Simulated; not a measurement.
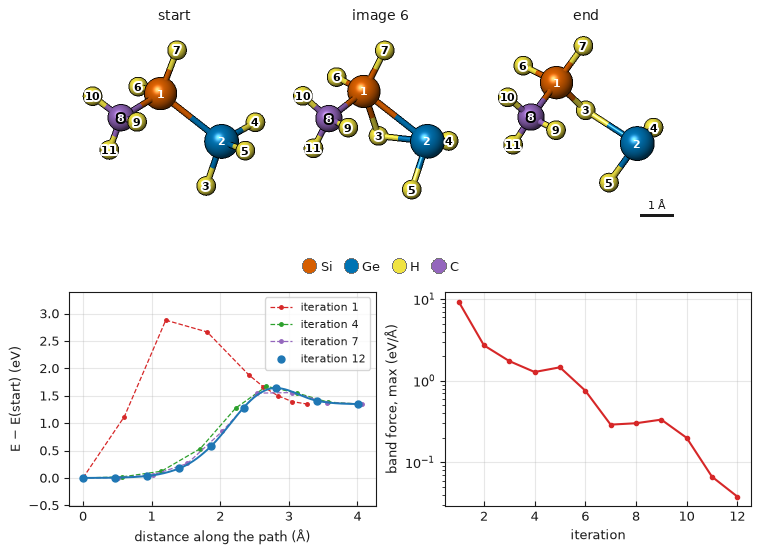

NEB run on CH₈GeSi. Images are numbered from 0 (start) to 8 (end). The plot follows the band through its iterations. A ball-and-stick model, seen at a tilt.

Level of theory: RKS B3LYP-D4/def2-SVP. Settings: 7 movable images; climbing image; force threshold 0.05 eV/Å; iteration limit 60; starting path through a guess of the saddle point.

> Judge this run.

The result is final at these settings. The band converged in 12 iterations. The largest component of the band force went from 9.4 to 0.038 eV/Å. The climbing image converged on the top of the path. Its vibrational analysis gives one imaginary mode (449i cm⁻¹), as a transition state must have. The first iteration put the highest image at 2.88 eV. Forward barrier 1.64 eV, backward barrier 0.29 eV, with image 6 at the top; the reaction energy is +1.35 eV.

Wall times: B3LYP-D4/def2-SVP vibrational analysis, 3.3 min; B3LYP-D4/def2-SVP path search (11 atoms), 6.1 min. They ran on 2 threads of Arm Neoverse N1. Each time covers all that its run computed. The hosts were shared with other jobs. The program was a development build.
